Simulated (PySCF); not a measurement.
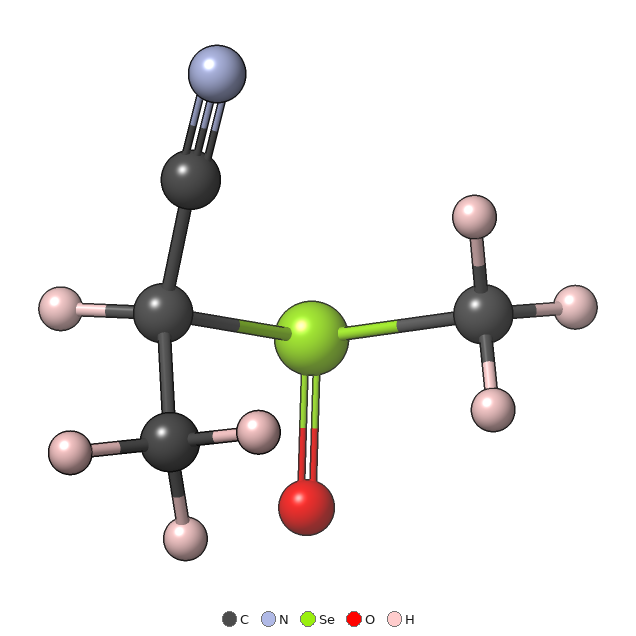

Computed geometry: GFN2-xTB optimisation. No frequency run is at hand to confirm it as a minimum. Properties computed with ωB97X-D/def2-SVPD, gas phase (PySCF 2.14.0). Excitations: vertical, linear response.

> What is the dipole moment?

0.42 D.

> Estimate the brightest of the 8 lowest singlets.

6.59 eV.

> Estimate the HOMO energy (Kohn–Sham orbital).

−9.20 eV.

> Estimate the HOMO–LUMO gap.

9.94 eV.

The geometry is semi-empirical. Around Se such bond lengths and angles can be off by a tenth of an ångström or more and by several degrees, and values that hang on the shape move with them.

Run time: the TDDFT wB97X-D/def2-SVPD run behind this (14 atoms in its input) took 96 s (wall time) on one thread (processor not recorded).
